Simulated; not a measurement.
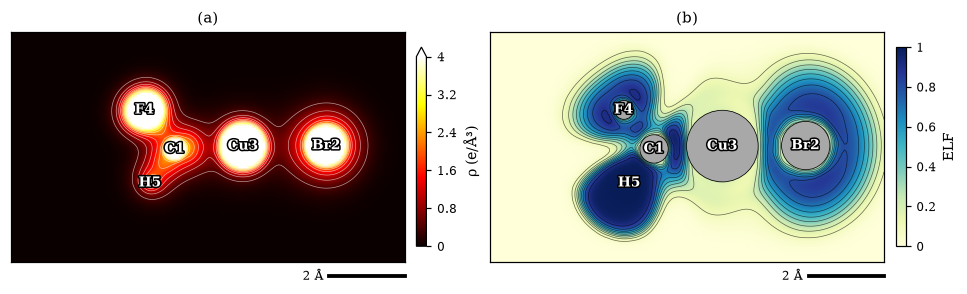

*CHBrCuF. (a) electron density; (b) electron localisation function on the molecular plane. Grey discs cover the atomic cores in the ELF map.*

Geometry: r2SCAN-D4/def2-SVP.

Computed with an electronic-structure code, isolated molecule in a Gaussian basis; Kohn-Sham density functional theory, functional PBE0.

```xyz
5

C     0.7396   -2.1598    0.0390
Br   -2.6716   -3.9317   -1.1602
Cu   -0.8160   -2.9304   -0.4918
F     0.8512   -0.9676    0.5663
H     1.7714   -2.5784   -0.0089
```

Question: What do the fields say about this system?

Answer: The section cuts through C, Br, Cu, F and H sites. C–F (1.31 Å): ρ at the midpoint is about 2.5 e/Å³; the ELF peaks at about 0.85 between the atoms (a shared but strongly polarised pair). C–Cu (1.82 Å): the density is about 1 e/Å³ at the midpoint; the ELF peaks at about 0.95 in the valence shell of C, 0.6 Å from its nucleus, and is about 0.30 at the midpoint. Cu–Br (2.21 Å): ρ is about 0.68 e/Å³ halfway; the ELF peaks at about 0.75 in the valence shell of Br, 0.9 Å from its nucleus, and is about 0.55 at the midpoint. C–H (1.11 Å): the density is about 2.1 e/Å³ at the midpoint; the ELF is about 0.95 at the midpoint (a covalent bond by its length). The ELF also peaks beside F4, away from the bonds: lone-pair regions.

Cost: the run behind this (5 atoms in its input) took 7.8 s on 2 threads of Arm Neoverse V1. Command: `dft run input.yaml --threads 2 --pin off --max-ram 4350MiB --events-out events.jsonl --progress --plain --runs-dir runs`. The host was shared, and the program was a development build.
